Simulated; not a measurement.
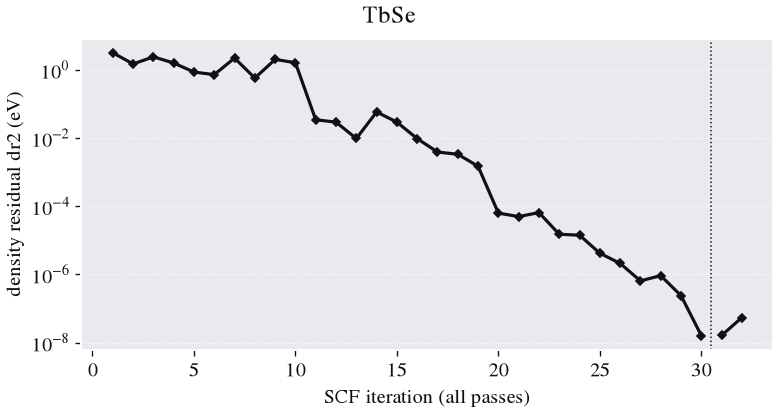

The plot shows the SCF iterations of a calculation: density residual dr2. The dotted line parts a first SCF on fewer bands from the closing SCF on all bands, which starts from the first one's density.

- system: TbSe (F-43m, 2 atoms in the cell)
- method: unnamed code, DFT PBE+U, scalar-relativistic, plane waves, PAW; cutoff 420 eV, 8×8×8 k-mesh, Gaussian smearing of 0.05 eV, no spin polarisation, U = 6 eV on Tb f

Q: Did the calculation converge?

A: The run converged; it took 32 iterations in all. There are 2 passes, of 30 and 2 iterations. In pass 1, the residual falls unevenly and jumps up by a factor of two or more 3 times on the way down.

Q: Read the residual at the first and at the last step drawn.

A: It starts near 3 and ends near 5 × 10⁻⁸ eV.

The PBE+U single point behind this (2 atoms in its input) needed 8.5 s of wall time on 2 threads of Arm Neoverse V2, with a peak memory of 0.41 GiB. The host was shared, and the program was a development build.
